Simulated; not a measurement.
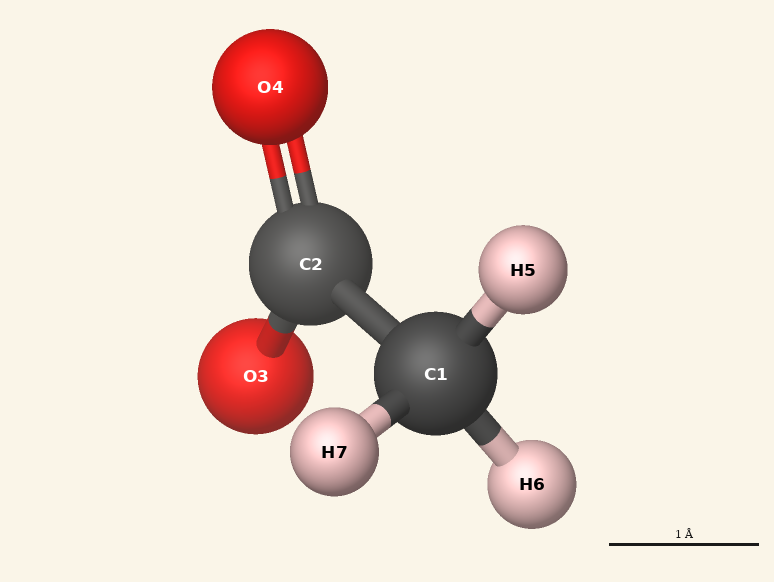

Simulated data, not a measurement (program: the program).

Numbered structure. Charge −1, singlet. Geometry: moved along internal coordinates away from the minimum.

Q: Describe the coordination of atom 2.

A: C2 has 3 neighbours (C1 at 1.55, O3 at 1.38, O4 at 1.25 Å); the arrangement is trigonal planar.

Q: How are the neighbours of atom 1 arranged?

A: C1 has 4 neighbours (C2 at 1.55, H5 at 1.09, H6 at 1.09, H7 at 1.10 Å); the arrangement is tetrahedral.

Cost: the run behind this (7 atoms in its input) took 3.2 s (wall time) on 2 threads (processor not recorded). The program was a development build.
